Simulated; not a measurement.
# LiCl in MgS: predicting the transmission of holes through a thicker layer

**Method.** Plane waves with PAW datasets, r2SCAN. A layer of LiCl (rock salt 001) is set into MgS (rock salt 001), which serves as both leads, on a net of side 3.698 Å (strains of 0.0 and +1.6 % against typed lattice constants near PBE's; against this functional's own they differ, even in sign), with spacings from relaxations of each crystal; the joins are as laid, not relaxed. T is the transmission of one spin for holes 0.15 eV into the lead's valence band (from the first grid energy with a channel), at the zone centre across the current, summed over the channels open there; d is the cell's length less the lead's stretch. The valence offset, layer less lead, is −2.71 eV between the band edges, whatever their valley.

The runs shown:

| stack (planes) | d (Å) | T |
| --- | --- | --- |
| MgS 7 / LiCl 1 | 2.55 | 0.189 |
| MgS 7 / LiCl 2 | 5.07 | 8.66e−3 |
| MgS 7 / LiCl 3 | 7.58 | 4.93e−4 |
| MgS 7 / LiCl 4 | 10.10 | 3.09e−5 |

Task: A further stack, MgS 7 / LiCl 5, has d = 12.61 Å. Fit T ∝ exp(−βd) to the rows shown and predict its T.

**Worked fit.** Take y = ln T: −1.67, −4.75, −7.62 and −10.38. The means are d = 6.32 Å and y = −6.10; Σ(Δd Δy) = −36.51 and Σ(Δd)² = 31.65, so the slope is −1.153 Å⁻¹ (β = 1.153 Å⁻¹). At d = 12.61 Å, y = −6.10 − 1.153 × 6.29 = −13.35, or T = 1.59e−6.

What the calculation gave: The run gave T = 2.00e−6. The prediction is 0.794 times that, too low by 21 %. Step by step the slopes are 1.22, 1.14, 1.10 and 1.09 Å⁻¹. How much of this is a real bend and how much error of the rows wasn't traced.

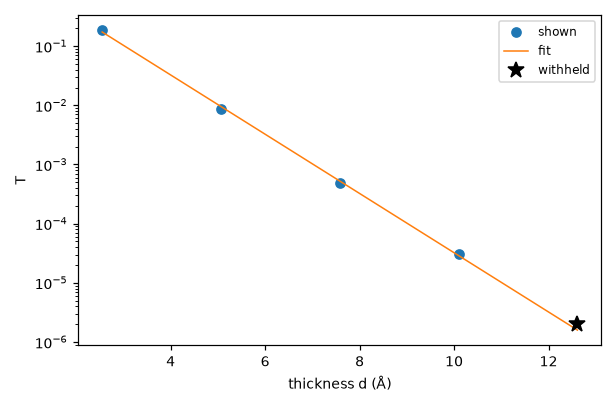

Fit and withheld run.

**Limits.** The energy is tied to a grid of 0.09 eV, and to each cell's own Fermi level, so its depth in the band drifts by up to a step between stacks, which bends ln T. Semilocal functionals make gaps too small, often by an eV or more, which enters masses, offsets and β. No spin-orbit coupling. Series are chosen for lead steps under 40 meV (30 for wells), a barrier that blocks and a steady trend in the rows shown; the data set holds 236 series of this kind, and not all pass.

Wall times in the study that this comes from, which may hold more runs than are used here (r2SCAN), all on 4 threads of Arm Neoverse V2, shared host:

| run | formula | atoms | k-mesh | cutoff | runs | wall time |
| --- | --- | --- | --- | --- | --- | --- |
| cell relaxation | MgS | 4 | 6×6×6 | 500 eV | 1 | 5.7 s |
| SCF and bands | MgS | 4 | 8×8×6 | 500 eV | 1 | 4.8 s |
| cell relaxation | LiCl | 4 | 6×6×6 | 500 eV | 1 | 4.3 s |
| SCF and bands | LiCl | 4 | 8×8×6 | 500 eV | 1 | 3.6 s |
| SCF and transmission | LiMg7S7Cl | 16 | 8×8×1 | 500 eV | 1 | 14 s |
| SCF and transmission | Li2Mg7S7Cl2 | 18 | 8×8×1 | 500 eV | 1 | 23 s |
| SCF and transmission | Li3Mg7S7Cl3 | 20 | 8×8×1 | 500 eV | 1 | 21 s |
| SCF and transmission | Li4Mg7S7Cl4 | 22 | 8×8×1 | 500 eV | 1 | 32 s |
| SCF, transmission and DOS | Li5Mg7S7Cl5 | 24 | 8×8×1 | 500 eV | 2 | 27 to 29 s each |
| align-bands (post-processing) | Li5Mg7S7Cl5 | 24 | – | – | 1 | 0.07 s |
| relaxation of atoms | Li5Mg7S7Cl5 | 24 | 8×8×1 | 500 eV | 1 | 43 s |
